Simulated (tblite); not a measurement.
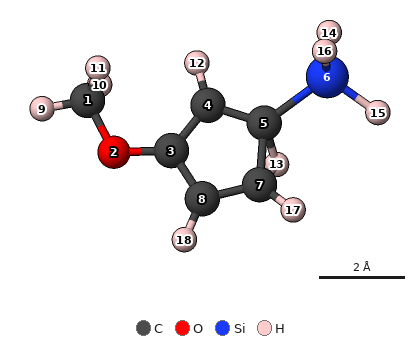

Fig. 1: The input geometry (ball-and-stick view, seen at a tilt; atoms are numbered from 1 in the order of the input).

C6H10OSi: relaxed scan

C6H10OSi, computed with GFN2-xTB relaxed scan under a harmonic restraint, gas phase (tblite 0.8.0).

### Input
```
{"job": {"xc": "GFN2-xTB", "basis": "xTB", "coordinate": [["d", [12, 4], 1], ["d", [12, 6], -1]], "kind": "drive"}, "charge": 0, "multiplicity": 1}
C      2.935293     0.904837     0.024947
O      2.402930    -0.232760    -0.603367
C      1.052411    -0.400959    -0.495246
C      0.135097     0.358282     0.216895
C     -1.155338    -0.191028     0.056911
Si    -2.785966     0.637536     0.451056
C     -0.960291    -1.386882    -0.825714
C      0.393362    -1.451978    -1.142434
H      3.990838     0.931356    -0.241775
H      2.833425     0.845334     1.115230
H      2.448680     1.820903    -0.327571
H      0.342537     1.221665     0.821349
H     -1.155548    -1.417784     0.450171
H     -2.721907     1.230954     1.788972
H     -3.822578    -0.399196     0.425842
H     -3.082030     1.668667    -0.544600
H     -1.753061    -1.936365    -1.300688
H      0.868715    -2.191215    -1.757703
```

The first line tells a small driver script what to run in tblite; the rest is the geometry in Å.

Run on 1 CPU thread, shared host.

Run as:
```bash
OMP_NUM_THREADS=1 python <driver script> task.json out
```

### Log
```
point  coordinate     E/eV
  0      0.173     -643.80391
  1      0.342     -644.00537
  2      0.489     -644.24452
  3      0.621     -644.46977
  4      0.742     -644.65189
  5      0.858     -644.78895
  6      0.969     -644.87013
  7      1.076     -644.89013
```

### Results in brief

- outcome: converged
- wall time: 1.4 s
- peak memory: 0.19 GiB

Hardware used: one thread of Arm Neoverse V1. The machine was shared with other jobs.
